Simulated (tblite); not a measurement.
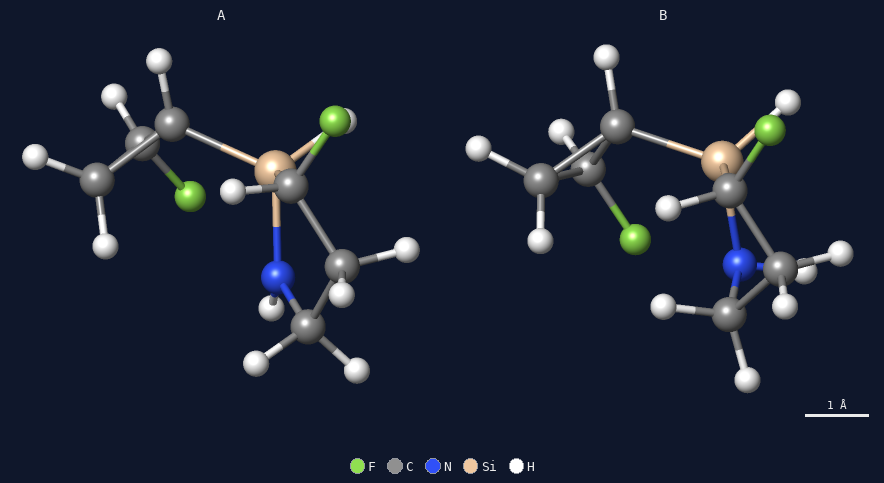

Two geometries of C6H11F2NSi, drawn at one scale. One is the start of a relaxation, the other its converged end. The picture is a ball-and-stick view, seen from a free direction.

These are results of tblite, GFN2-xTB geometry optimisation, gas phase, not measurements. 

> Which of the two is the end point?

Structure A is the relaxed one. An H atom moves most after the best rigid fit: 1.59 Å. By element the largest moves are H 1.59 Å, F 0.89 Å, N 0.52 Å, C 0.47 Å, Si 0.18 Å. Near-neighbour distances that change, for instance: N–Si 1.785 → 1.708 Å, H–N 1.061 → 1.006 Å, C–Si 1.839 → 1.885 Å, C–C 1.530 → 1.491 Å. Among the angles between lasting bonds that change: Si–N–H 108.8° → 126.7°, C–N–Si 100.6° → 116.4°, C–N–H 103.7° → 115.8°. Groups turn about C–C by about 40°, C–Si by about 25°. Over 163 geometry steps the energy falls by 140.5 kJ/mol. The run took 1.6 s on 1 thread of Arm Neoverse V1 (shared host).
